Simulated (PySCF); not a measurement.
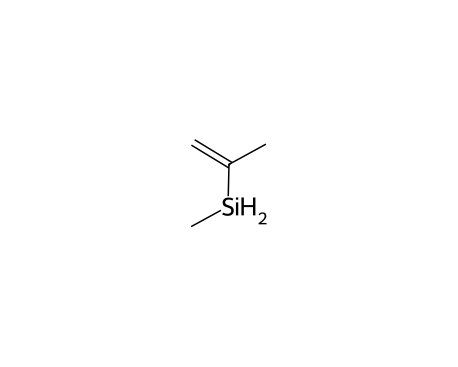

Structural formula above. The geometry was computed by an optimisation with PBE0-D3(BJ)/def2-SVP. No frequency run is at hand to confirm it as a minimum.

Describe the 3D structure.

The molecule is C₄H₁₀Si. As SMILES it reads `C=C(C)[SiH2]C`. It has no ring. Among its groups: alkene, Si–H bond. This geometry has C1 symmetry. Coordination: 2 C trigonal planar; 2 C tetrahedral; 1 Si tetrahedral.

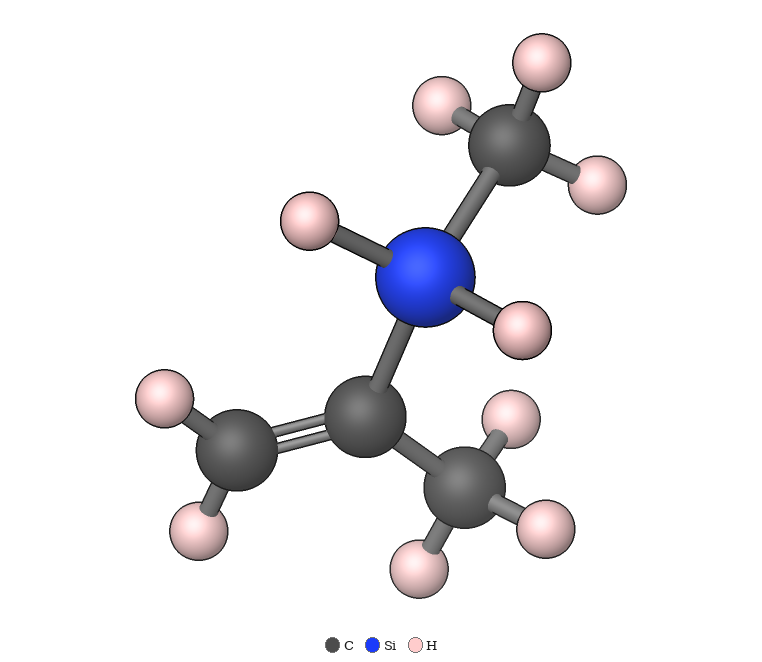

The PBE0-D3(BJ)/def2-SVP geometry optimisation behind this (15 atoms in its input) took 27 s of wall time on one thread (processor not recorded).
